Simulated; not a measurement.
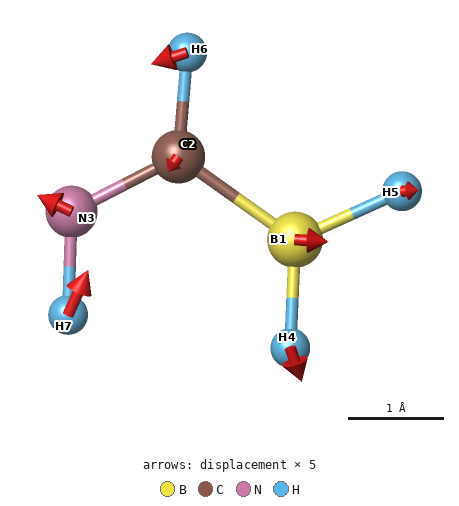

This is a relaxation of CH4BN. The starting structure is drawn; red arrows show the displacements, magnified 5 times. The two geometries are superimposed by the best rigid fit.

The picture is a ball-and-stick view, seen face on.

The run was meant to prepare an end point of a later path (torsion) calculation, from a guessed geometry; whether the relaxed structure still is that end point isn't judged here.

Level of theory: RKS PBE0-D4/def2-SVP.

The input:
```yaml
crystal:
  periodic: [false, false, false]
  atoms:
    - { symbol: B, position_ang: [-0.86, 0.3047, -0.6015] }
    - { symbol: C, position_ang: [0.3214, 0.0944, 0.3091] }
    - { symbol: "N", position_ang: [0.8489, -1.0556, 0.3222] }
    - { symbol: H, position_ang: [-1.2612, -0.5084, -1.295] }
    - { symbol: H, position_ang: [-1.4175, 1.4071, -0.6533] }
    - { symbol: H, position_ang: [0.7069, 0.9201, 0.9265] }
    - { symbol: H, position_ang: [0.41649, -1.84349, -0.29084] }
basis:
  gaussian: { orbitals: def2-SVP }
hamiltonian:
  xc: pbe0
  dispersion: d4
relax:
  f_tol: 0.015
  max_steps: 40
```

Run as
```bash
dft run input.yaml --threads 1 --pin off --max-ram 2048MiB --backend cpu --events-out ev --progress --plain --runs-dir out
```

### Describe the change and its energy.

After 5 accepted moves (6 points after the start) the energy has fallen by 36.5 kJ/mol. The largest force component goes from 3 to 0.0065 eV/Å. The line search rejected the trial step at point 2 of the run, counted from 0. The atom that moves furthest after the best rigid fit is H7 (0.11 Å). By element the largest moves are H 0.11 Å, N 0.08 Å, B 0.07 Å, C 0.04 Å. Some distances before and after: B1–H4 1.142 → 1.211 Å, B1–C2 1.506 → 1.568 Å, N3–H7 1.088 → 1.030 Å, B1–H5 1.236 → 1.207 Å. Among the angles between lasting bonds that change: C2–N3–H7 119.1° → 109.1°, N3–C2–H6 122.0° → 115.5°, B1–C2–N3 117.4° → 123.9°.

Cost: the PBE0-D4/def2-SVP relaxation behind this (7 atoms in its input) took 15 s of wall time on one thread (processor not recorded). The program was a development build.
